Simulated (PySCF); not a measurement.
**C₂H₄N₂O₂Si: NMR shifts at several levels of theory**

How much do the NMR shifts of C₂H₄N₂O₂Si (`O[SiH2]c1ncon1`) depend on the level of theory, and what does each level cost?

Computed with PySCF 2.14.0, with density-fitted response routines of our own, on a single molecule in the gas phase. Atoms are numbered from 0 throughout.

**1. The molecule as given**

11 atoms, charge 0, multiplicity 1; geometry from: GFN2-xTB. The atoms were then displaced at random by about 0.01 Å, so the start is not that level's minimum.

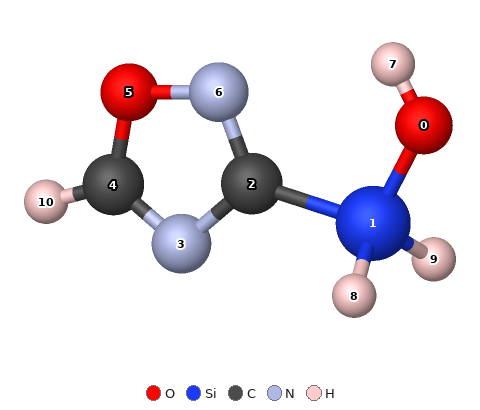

As it starts; oxygen red, silicon blue, carbon dark grey, nitrogen light blue, hydrogen pink, atoms numbered; sticks join atoms by distance.

**2. Relaxing the molecule at PBE0-D3(BJ)/def2-SVP**

The job: settings as JSON, then the geometry in Å.

```
{"job": {"xc": "PBE0", "basis": "def2-SVP", "d3": "d3bj", "grid": 1, "shake": 0.01, "kind": "geom"}, "charge": 0, "multiplicity": 1}
O     -2.298290    -0.547310     1.309400
Si    -1.637220     0.377500     0.147750
C      0.202400     0.042520     0.179500
N      1.184100     0.634450    -0.634220
C      2.257030     0.091690    -0.255180
O      2.104500    -0.769170     0.744030
N      0.778980    -0.798930     1.017470
H     -1.785350    -1.103440     1.846970
H     -1.851890     1.797970     0.473410
H     -2.148740    -0.033500    -1.142290
H      3.232590     0.282390    -0.622670
```

Launch:

```
$ OMP_NUM_THREADS=1 python probes_run.py task.json out
```

The driver reads the jobs from task.json and runs them one after another.

The program printed:

```text
step   0  E = -627.21476339  max force = 0.045685
step   1  E = -627.22163747  max force = 0.007406
step   2  E = -627.22210588  max force = 0.002911
step   3  E = -627.22215234  max force = 0.003988
step   4  E = -627.22224769  max force = 0.001807
step   5  E = -627.22225332  max force = 0.001403
step   6  E = -627.22225990  max force = 0.000494
step   7  E = -627.22226061  max force = 0.000614
step   8  E = -627.22226211  max force = 0.000301
optimisation converged
```

It took 78 s on 1 thread of Intel Xeon Platinum 8175M at 2.50GHz, shared host; peak memory 0.51 GiB.

The steps of the relaxation:

```tsv
step	energy from step 0 (eV)	largest force component (eV/Å)
0	0.0000	2.3492
1	-0.1871	0.3808
2	-0.1998	0.1497
3	-0.2011	0.2051
4	-0.2037	0.0929
5	-0.2038	0.0721
6	-0.2040	0.0254
7	-0.2040	0.0316
8	-0.2041	0.0155
```

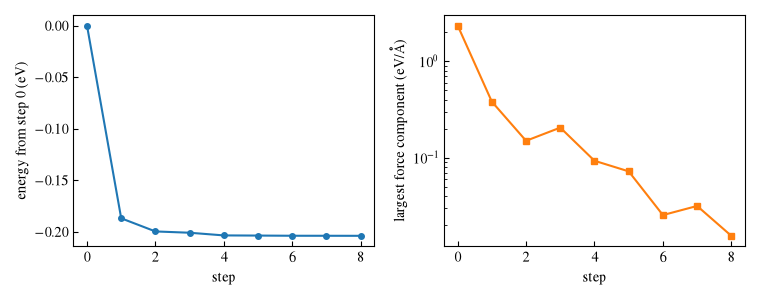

Energy and force, step by step.

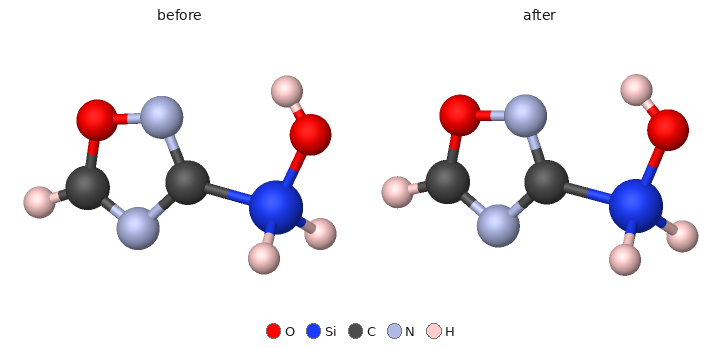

Before and after, at one scale.

Close pairs (by a distance rule), those that changed most:

```tsv
bond	before (Å)	after (Å)	change (Å)
Si1–H9	1.447	1.488	+0.041
O0–H7	0.928	0.966	+0.038
O0–Si1	1.625	1.658	+0.033
N3–C4	1.261	1.291	+0.031
C4–H10	1.060	1.090	+0.030
C2–N3	1.406	1.377	-0.029
Si1–C2	1.870	1.891	+0.020
O5–N6	1.354	1.369	+0.016
```

The next job starts from the end point, and lists it.

```tsv
at the end point	value
point group (found at 0.08 Å tolerance)	Cs
rotational constants (GHz, main isotopes)	6.224, 1.472, 1.208
dipole moment (D)	2.13
```

**3. Shielding tensors: B97-D/pcSseg-1**

The job: settings as JSON, then the geometry in Å.

```
{"job": {"kind": "nmr", "xc": "B97-D", "basis": "pcSseg-1", "pop": false}, "charge": 0, "multiplicity": 1}
O     -1.893754    -0.718538     1.275679
Si    -1.281983     0.245776     0.073054
C      0.579482    -0.084674     0.074887
N      1.550871     0.456141    -0.737780
C      2.620257    -0.114916    -0.293033
O      2.402842    -0.953968     0.713081
N      1.054595    -0.931104     0.952077
H     -1.219188    -1.232143     1.737900
H     -1.515542     1.690407     0.344485
H     -1.839265    -0.112114    -1.259351
H      3.649917     0.002556    -0.630740
```

Method: GIAO B97-D/pcSseg-1 NMR shielding, non-relativistic, gas phase.

The program printed:

```text
coarse grid: 10576 points
cycle   1  E = -627.5540284943  dE =  1.162e+00  |g| = 9.532e-01  |ddm| = 3.243e+00
cycle   2  E = -626.8772043990  dE =  6.768e-01  |g| = 2.036e+00  |ddm| = 2.892e+00
cycle   3  E = -627.7092094728  dE = -8.320e-01  |g| = 1.952e-01  |ddm| = 2.507e+00
cycle   4  E = -627.7097029985  dE = -4.935e-04  |g| = 2.008e-01  |ddm| = 3.288e-01
cycle   5  E = -627.7183652331  dE = -8.662e-03  |g| = 6.014e-02  |ddm| = 1.655e-01
cycle   6  E = -627.7189382363  dE = -5.730e-04  |g| = 2.918e-02  |ddm| = 5.235e-02
cycle   7  E = -627.7191118549  dE = -1.736e-04  |g| = 6.022e-03  |ddm| = 2.183e-02
cycle   8  E = -627.7191177249  dE = -5.870e-06  |g| = 3.492e-03  |ddm| = 5.867e-03
cycle   9  E = -627.7191199770  dE = -2.252e-06  |g| = 1.081e-03  |ddm| = 2.572e-03
final grid: 100232 points
cycle  10  E = -627.7827360658  dE = -9.028e-05  |g| = 8.755e-03  |ddm| = 2.992e-02
cycle  11  E = -627.7827110523  dE =  2.501e-05  |g| = 1.319e-02  |ddm| = 1.692e-02
cycle  12  E = -627.7827410644  dE = -3.001e-05  |g| = 6.754e-03  |ddm| = 1.303e-02
cycle  13  E = -627.7827505316  dE = -9.467e-06  |g| = 1.073e-03  |ddm| = 4.967e-03
cycle  14  E = -627.7827507586  dE = -2.271e-07  |g| = 4.269e-04  |ddm| = 1.051e-03
cycle  15  E = -627.7827507966  dE = -3.793e-08  |g| = 7.489e-05  |ddm| = 3.376e-04
cycle  16  E = -627.7827507974  dE = -8.553e-10  |g| = 4.358e-05  |ddm| = 7.659e-05
cycle  17  E = -627.7827507978  dE = -3.612e-10  |g| = 6.875e-06  |ddm| = 3.286e-05
converged SCF energy = -627.7827507978

GIAO shielding tensors (ppm)
atom      isotropic    diamagn.    paramagn.     s11        s22        s33       span
  0 O      325.041     388.463     -63.421    301.441    308.690    364.993     63.552
  1 Si     381.122     880.040    -498.918    320.158    372.936    450.274    130.116
  2 C       14.390     257.313    -242.923    -68.688      6.084    105.776    174.463
  3 N      -16.182     327.086    -343.267   -184.328    -72.842    208.625    392.953
  4 C       17.662     256.437    -238.774    -61.660     25.066     89.581    151.241
  5 O      -95.272     399.567    -494.839   -216.435   -174.866    105.484    321.918
  6 N     -130.330     327.363    -457.692   -327.019   -123.106     59.136    386.155
  7 H       29.291      32.057      -2.766     19.001     26.309     42.562     23.561
  8 H       25.996      28.691      -2.695     22.735     24.561     30.691      7.956
  9 H       26.001      28.793      -2.793     22.731     24.566     30.704      7.973
 10 H       22.950      28.145      -5.195     20.654     23.283     24.912      4.258
```

Run time: 37 s. Hardware: 1 thread of Intel Xeon Platinum 8175M at 2.50GHz, shared host; peak memory 0.77 GiB.

The references, computed at this level on geometries of the same kind, shield at (ppm): ¹H TMS 31.41, ¹³C TMS 179.2, ²⁹Si TMS 347.2, ¹⁵N NH3 260.8, ¹⁷O H2O 330.4. Their shielding less the atom's gives the shift. The references are single molecules in the gas phase, so shifts against H2O, NH3, PH3, H3PO4 or CFCl3 are not on the usual liquid scales and can be off by tens of ppm. Atoms listed in one row are averaged.

```tsv
atoms	environment	σ (ppm)	δ (ppm)
C2	substituted aromatic carbon next to a ring nitrogen	14.4	164.8
C4	aromatic CH between two ring heteroatoms	17.7	161.5
H10	hydrogen on an aromatic CH between two ring heteroatoms	22.95	8.46
H8, H9	hydrogen on a silicon bonded to C, O	26.00	5.41
H7	hydrogen on an oxygen bonded to Si	29.29	2.12
O5	aromatic ring oxygen	-95.3	425.6
O0	oxygen bonded to Si, H	325.0	5.3
Si1	silicon bonded to C, O, 2 H	381.1	-33.9
N6	pyridine-type nitrogen of an azole	-130.3	391.2
N3	pyridine-type nitrogen of an azole	-16.2	277.0
```

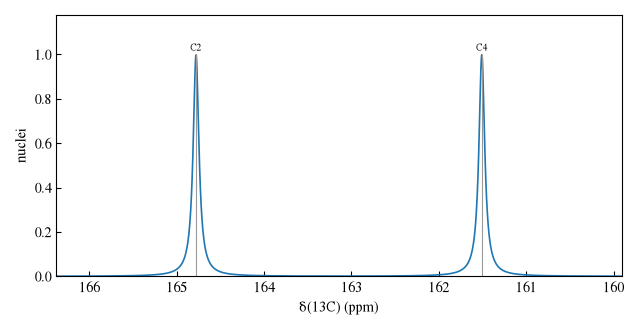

¹³C lines at the computed shifts, without couplings. Lines are broadened to a width of 0.08 ppm (Lorentzian).

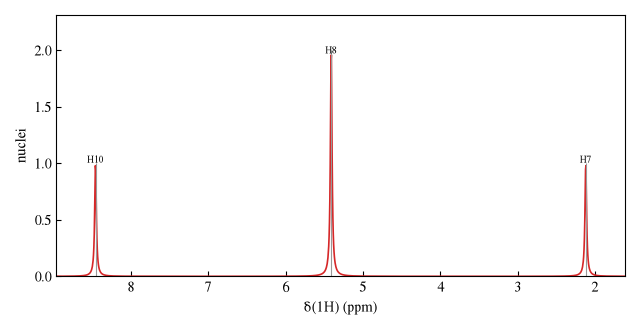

¹H lines at the computed shifts, without couplings. Lines are broadened to a width of 0.03 ppm (Lorentzian).

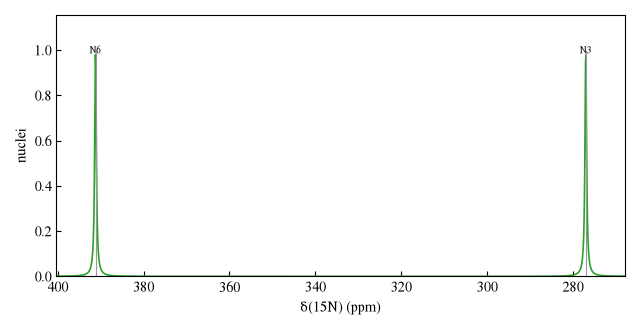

¹⁵N lines at the computed shifts, without couplings. Lines are broadened to a width of 0.46 ppm (Lorentzian).

Ring of atoms C2, N3, C4, O5, N6: NICS(0) -11.9, NICS(1) -11.5, NICS(1)zz -30.1 ppm (means of both faces).

**4. Nuclear shieldings: OPBE/pcSseg-1**

Settings changed since step 3:

```diff
@@ -1,2 +1,2 @@
-{"job": {"kind": "nmr", "xc": "B97-D", "basis": "pcSseg-1", "pop": false}, "charge": 0, "multiplicity": 1}
+{"job": {"kind": "nmr", "xc": "OPBE", "basis": "pcSseg-1", "pop": false}, "charge": 0, "multiplicity": 1}
 O     -1.893754    -0.718538     1.275679
```

Level: GIAO OPBE/pcSseg-1 NMR shielding, non-relativistic, gas phase.

The program printed:

```text
coarse grid: 10576 points
cycle   1  E = -627.6231992513  dE =  1.147e+00  |g| = 8.417e-01  |ddm| = 3.270e+00
cycle   2  E = -627.1341620350  dE =  4.890e-01  |g| = 1.747e+00  |ddm| = 2.493e+00
cycle   3  E = -627.7498730101  dE = -6.157e-01  |g| = 1.467e-01  |ddm| = 2.099e+00
cycle   4  E = -627.7525959464  dE = -2.723e-03  |g| = 1.104e-01  |ddm| = 2.327e-01
cycle   5  E = -627.7548962723  dE = -2.300e-03  |g| = 4.931e-02  |ddm| = 1.066e-01
cycle   6  E = -627.7553192958  dE = -4.230e-04  |g| = 2.441e-02  |ddm| = 4.243e-02
cycle   7  E = -627.7554398252  dE = -1.205e-04  |g| = 3.879e-03  |ddm| = 1.711e-02
cycle   8  E = -627.7554423064  dE = -2.481e-06  |g| = 2.084e-03  |ddm| = 3.932e-03
final grid: 100232 points
cycle   9  E = -627.8111730443  dE = -3.101e-05  |g| = 3.128e-02  |ddm| = 5.078e-02
cycle  10  E = -627.8102304443  dE =  9.426e-04  |g| = 7.606e-02  |ddm| = 6.752e-02
cycle  11  E = -627.8113121414  dE = -1.082e-03  |g| = 1.178e-02  |ddm| = 5.241e-02
cycle  12  E = -627.8113428024  dE = -3.066e-05  |g| = 2.213e-03  |ddm| = 9.395e-03
cycle  13  E = -627.8113436038  dE = -8.014e-07  |g| = 8.677e-04  |ddm| = 1.786e-03
cycle  14  E = -627.8113437706  dE = -1.668e-07  |g| = 1.679e-04  |ddm| = 7.355e-04
cycle  15  E = -627.8113437762  dE = -5.608e-09  |g| = 6.326e-05  |ddm| = 1.515e-04
cycle  16  E = -627.8113437770  dE = -7.753e-10  |g| = 2.044e-05  |ddm| = 5.332e-05
converged SCF energy = -627.8113437770

GIAO shielding tensors (ppm)
atom      isotropic    diamagn.    paramagn.     s11        s22        s33       span
  0 O      328.281     387.160     -58.879    306.230    308.853    369.760     63.530
  1 Si     388.039     880.235    -492.196    325.486    379.172    459.460    133.973
  2 C       24.192     257.660    -233.468    -57.889     18.076    112.389    170.278
  3 N       -9.301     325.920    -335.221   -177.139    -60.199    209.436    386.575
  4 C       27.013     256.985    -229.972    -50.639     34.526     97.151    147.790
  5 O      -91.397     397.876    -489.273   -208.222   -167.996    102.028    310.250
  6 N     -118.332     326.263    -444.595   -316.368   -107.182     68.553    384.921
  7 H       29.172      31.758      -2.585     18.700     26.074     42.744     24.044
  8 H       25.650      28.131      -2.481     22.396     24.217     30.338      7.942
  9 H       25.655      28.233      -2.578     22.391     24.223     30.350      7.959
 10 H       22.641      27.960      -5.319     20.365     23.029     24.530      4.165
```

Run time: 35 s. Hardware: 1 thread of Intel Xeon Platinum 8175M at 2.50GHz, shared host; peak memory 0.77 GiB.

In short: δ C2 160.9, C4 158.1, O5 423.4, O0 3.8, H10 8.59, H8 5.58 ppm (means over like atoms).

**5. NMR shieldings: B97-2/pcSseg-1**

Settings changed since step 4:

```diff
@@ -1,2 +1,2 @@
-{"job": {"kind": "nmr", "xc": "OPBE", "basis": "pcSseg-1", "pop": false}, "charge": 0, "multiplicity": 1}
+{"job": {"kind": "nmr", "xc": "B97-2", "basis": "pcSseg-1", "pop": false}, "charge": 0, "multiplicity": 1}
 O     -1.893754    -0.718538     1.275679
```

Level: GIAO B97-2/pcSseg-1 NMR shielding, non-relativistic, gas phase.

The program printed:

```text
coarse grid: 10576 points
cycle   1  E = -627.7205947677  dE =  1.245e+00  |g| = 8.318e-01  |ddm| = 3.204e+00
cycle   2  E = -627.5095252475  dE =  2.111e-01  |g| = 1.334e+00  |ddm| = 1.672e+00
cycle   3  E = -627.8454377258  dE = -3.359e-01  |g| = 9.393e-02  |ddm| = 1.225e+00
cycle   4  E = -627.8461385468  dE = -7.008e-04  |g| = 7.243e-02  |ddm| = 1.160e-01
cycle   5  E = -627.8472400566  dE = -1.102e-03  |g| = 2.066e-02  |ddm| = 5.978e-02
cycle   6  E = -627.8473135987  dE = -7.354e-05  |g| = 8.225e-03  |ddm| = 1.566e-02
cycle   7  E = -627.8473268634  dE = -1.326e-05  |g| = 1.128e-03  |ddm| = 5.552e-03
cycle   8  E = -627.8473270664  dE = -2.030e-07  |g| = 6.794e-04  |ddm| = 1.234e-03
final grid: 100232 points
cycle   9  E = -627.9006533115  dE = -4.413e-05  |g| = 5.487e-03  |ddm| = 2.180e-02
cycle  10  E = -627.9006463705  dE =  6.941e-06  |g| = 8.024e-03  |ddm| = 8.223e-03
cycle  11  E = -627.9006571469  dE = -1.078e-05  |g| = 1.683e-03  |ddm| = 5.709e-03
cycle  12  E = -627.9006576379  dE = -4.910e-07  |g| = 7.226e-04  |ddm| = 1.504e-03
cycle  13  E = -627.9006577465  dE = -1.085e-07  |g| = 9.821e-05  |ddm| = 5.098e-04
cycle  14  E = -627.9006577482  dE = -1.713e-09  |g| = 4.285e-05  |ddm| = 1.064e-04
cycle  15  E = -627.9006577485  dE = -3.474e-10  |g| = 1.955e-05  |ddm| = 4.174e-05
converged SCF energy = -627.9006577485

GIAO shielding tensors (ppm)
atom      isotropic    diamagn.    paramagn.     s11        s22        s33       span
  0 O      330.485     388.617     -58.132    307.175    314.695    369.586     62.412
  1 Si     388.713     879.027    -490.314    328.919    381.784    455.435    126.517
  2 C       14.100     257.397    -243.297    -76.342      7.023    111.617    187.959
  3 N      -16.716     326.583    -343.299   -192.001    -72.739    214.591    406.591
  4 C       17.001     256.243    -239.242    -66.115     22.014     95.105    161.219
  5 O      -94.120     399.244    -493.365   -220.547   -176.753    114.939    335.486
  6 N     -136.012     326.622    -462.633   -345.485   -128.243     65.694    411.179
  7 H       29.133      31.861      -2.728     18.608     25.921     42.870     24.262
  8 H       26.056      28.405      -2.348     22.771     24.601     30.797      8.025
  9 H       26.058      28.502      -2.443     22.763     24.604     30.808      8.045
 10 H       22.780      27.796      -5.016     20.307     23.263     24.769      4.462
```

It took 19 s on 1 thread of Intel Xeon Platinum 8175M at 2.50GHz, shared host; peak memory 0.78 GiB.

This run: δ C2 169.6, C4 166.7, O5 425.7, O0 1.1, H10 8.60, H8 5.32 ppm (means over like atoms).

**6. Nuclear shieldings: PBE/pcSseg-1**

Settings changed since step 5:

```diff
@@ -1,2 +1,2 @@
-{"job": {"kind": "nmr", "xc": "B97-2", "basis": "pcSseg-1", "pop": false}, "charge": 0, "multiplicity": 1}
+{"job": {"kind": "nmr", "xc": "PBE", "basis": "pcSseg-1", "pop": false}, "charge": 0, "multiplicity": 1}
 O     -1.893754    -0.718538     1.275679
```

Level: GIAO PBE/pcSseg-1 NMR shielding, non-relativistic, gas phase.

The program printed:

```text
coarse grid: 10576 points
cycle   1  E = -627.2761026873  dE =  1.167e+00  |g| = 9.168e-01  |ddm| = 3.247e+00
cycle   2  E = -626.6152993848  dE =  6.608e-01  |g| = 2.013e+00  |ddm| = 2.913e+00
cycle   3  E = -627.4172695803  dE = -8.020e-01  |g| = 1.914e-01  |ddm| = 2.542e+00
cycle   4  E = -627.4208979013  dE = -3.628e-03  |g| = 1.545e-01  |ddm| = 3.035e-01
cycle   5  E = -627.4254592267  dE = -4.561e-03  |g| = 6.454e-02  |ddm| = 1.407e-01
cycle   6  E = -627.4261414011  dE = -6.822e-04  |g| = 3.271e-02  |ddm| = 5.462e-02
cycle   7  E = -627.4263508782  dE = -2.095e-04  |g| = 5.562e-03  |ddm| = 2.256e-02
cycle   8  E = -627.4263566317  dE = -5.753e-06  |g| = 2.520e-03  |ddm| = 5.146e-03
final grid: 100232 points
cycle   9  E = -627.5035688660  dE =  6.933e-06  |g| = 1.818e-02  |ddm| = 2.721e-02
cycle  10  E = -627.5032069161  dE =  3.619e-04  |g| = 4.675e-02  |ddm| = 4.219e-02
cycle  11  E = -627.5036189509  dE = -4.120e-04  |g| = 7.247e-03  |ddm| = 3.242e-02
cycle  12  E = -627.5036305120  dE = -1.156e-05  |g| = 1.350e-03  |ddm| = 5.579e-03
cycle  13  E = -627.5036308395  dE = -3.275e-07  |g| = 3.895e-04  |ddm| = 1.184e-03
cycle  14  E = -627.5036308642  dE = -2.464e-08  |g| = 2.246e-04  |ddm| = 4.105e-04
cycle  15  E = -627.5036308753  dE = -1.114e-08  |g| = 2.822e-05  |ddm| = 1.720e-04
cycle  16  E = -627.5036308754  dE = -1.287e-10  |g| = 1.279e-05  |ddm| = 2.912e-05
converged SCF energy = -627.5036308754

GIAO shielding tensors (ppm)
atom      isotropic    diamagn.    paramagn.     s11        s22        s33       span
  0 O      326.331     387.778     -61.447    303.129    306.082    369.780     66.651
  1 Si     365.025     880.002    -514.977    298.822    355.064    441.188    142.366
  2 C       11.732     257.069    -245.338    -72.996      3.913    104.278    177.274
  3 N      -22.872     326.798    -349.670   -197.245    -79.576    208.206    405.450
  4 C       15.207     256.591    -241.384    -65.626     22.280     88.967    154.593
  5 O     -105.043     399.671    -504.714   -229.625   -187.474    101.970    331.595
  6 N     -137.320     327.580    -464.899   -341.607   -129.424     59.072    400.679
  7 H       29.205      31.925      -2.719     18.826     26.247     42.543     23.717
  8 H       25.534      28.300      -2.766     22.256     24.101     30.245      7.989
  9 H       25.539      28.393      -2.855     22.253     24.105     30.258      8.005
 10 H       22.711      28.017      -5.306     20.419     23.009     24.706      4.287
```

Wall time 35 s (1 thread of Intel Xeon Platinum 8175M at 2.50GHz, shared host); peak memory 0.78 GiB.

Key values: δ C2 168.3, C4 164.8, O5 439.7, O0 8.3, H10 8.49, H8 5.66 ppm (means over like atoms).

**7. NMR shieldings: BHandHLYP/pcSseg-1**

Settings changed since step 6:

```diff
@@ -1,2 +1,2 @@
-{"job": {"kind": "nmr", "xc": "PBE", "basis": "pcSseg-1", "pop": false}, "charge": 0, "multiplicity": 1}
+{"job": {"kind": "nmr", "xc": "BHandHLYP", "basis": "pcSseg-1", "pop": false}, "charge": 0, "multiplicity": 1}
 O     -1.893754    -0.718538     1.275679
```

Level: GIAO BHandHLYP/pcSseg-1 NMR shielding, non-relativistic, gas phase.

The program printed:

```text
coarse grid: 10576 points
cycle   1  E = -627.6479667650  dE =  1.387e+00  |g| = 7.937e-01  |ddm| = 3.163e+00
cycle   2  E = -627.6264963860  dE =  2.147e-02  |g| = 8.991e-01  |ddm| = 1.112e+00
cycle   3  E = -627.7703029493  dE = -1.438e-01  |g| = 7.439e-02  |ddm| = 6.586e-01
cycle   4  E = -627.7711097574  dE = -8.068e-04  |g| = 3.923e-02  |ddm| = 7.510e-02
cycle   5  E = -627.7713896171  dE = -2.799e-04  |g| = 1.705e-02  |ddm| = 3.458e-02
cycle   6  E = -627.7714502936  dE = -6.068e-05  |g| = 3.524e-03  |ddm| = 1.291e-02
cycle   7  E = -627.7714531407  dE = -2.847e-06  |g| = 1.115e-03  |ddm| = 3.232e-03
final grid: 100232 points
cycle   8  E = -627.8158271441  dE = -1.034e-05  |g| = 2.325e-03  |ddm| = 8.484e-03
cycle   9  E = -627.8158270065  dE =  1.376e-07  |g| = 2.553e-03  |ddm| = 3.206e-03
cycle  10  E = -627.8158282630  dE = -1.256e-06  |g| = 3.381e-04  |ddm| = 1.639e-03
cycle  11  E = -627.8158282857  dE = -2.264e-08  |g| = 1.279e-04  |ddm| = 2.840e-04
cycle  12  E = -627.8158282894  dE = -3.721e-09  |g| = 5.536e-05  |ddm| = 1.270e-04
cycle  13  E = -627.8158282900  dE = -6.524e-10  |g| = 9.419e-06  |ddm| = 4.300e-05
converged SCF energy = -627.8158282900

GIAO shielding tensors (ppm)
atom      isotropic    diamagn.    paramagn.     s11        s22        s33       span
  0 O      333.990     389.554     -55.564    310.460    320.994    370.518     60.058
  1 Si     392.773     877.346    -484.573    335.229    387.346    455.745    120.516
  2 C        5.351     257.043    -251.692    -96.476     -1.343    113.872    210.348
  3 N      -23.948     326.990    -350.938   -210.198    -82.032    220.385    430.583
  4 C        8.858     255.033    -246.174    -81.141     11.506     96.210    177.351
  5 O      -94.371     400.258    -494.629   -233.716   -178.722    129.325    363.041
  6 N     -154.104     326.325    -480.429   -381.758   -146.884     66.328    448.086
  7 H       28.894      31.755      -2.861     18.219     25.471     42.993     24.774
  8 H       26.318      28.426      -2.108     23.014     24.824     31.116      8.102
  9 H       26.318      28.518      -2.200     23.002     24.824     31.126      8.124
 10 H       22.766      27.548      -4.782     20.085     23.359     24.855      4.770
```

Wall time 18 s (1 thread of Intel Xeon Platinum 8175M at 2.50GHz, shared host); peak memory 0.77 GiB.

In short: δ C2 178.6, C4 175.1, O5 429.1, O0 0.8, H10 8.68, H8 5.13 ppm (means over like atoms).

[end of part 1 of 2]
